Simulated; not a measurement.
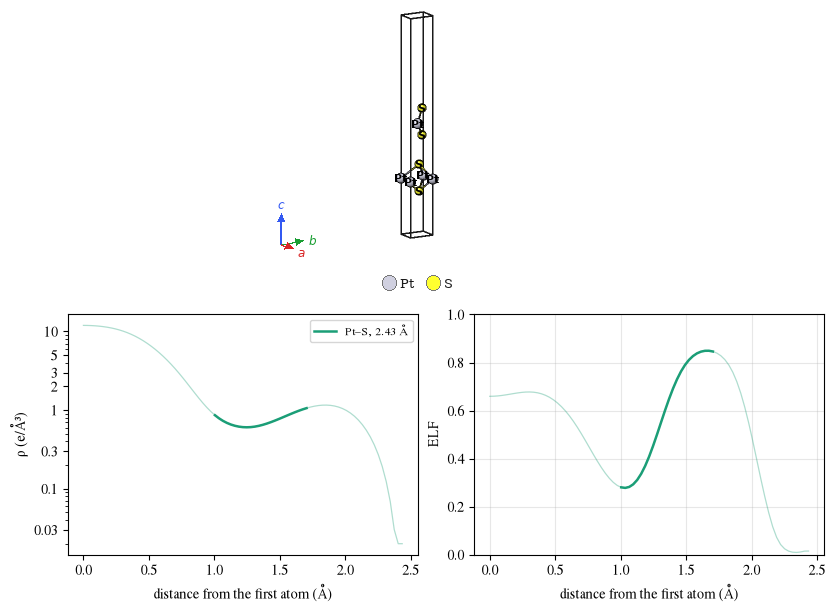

The picture shows: PtS2 (slab). Valence pseudo-density and ELF along straight lines between neighbouring atoms. Thin, pale parts lie inside the atomic spheres. The structure is drawn too.

Not relaxed (largest force 0.5 eV/Å).

The calculation used DFT PBE+D3(BJ), scalar-relativistic, plane waves, PAW.

In a PAW calculation such maps are meaningful between the atoms, not at the nuclei.

What can be read from the curves?

Answer. Pt–S (2.43 Å): ρ is about 0.61 e/Å³ halfway; the ELF peaks at about 0.85 in the valence shell of S, 0.8 Å from its nucleus, and is about 0.40 at the midpoint.

Time and hardware: the PBE+D3(BJ) single point behind this (6 atoms in its input) took 43 s on one thread of Arm Neoverse V1, with a peak memory of 0.54 GiB. The host was shared, and the program was a development build.
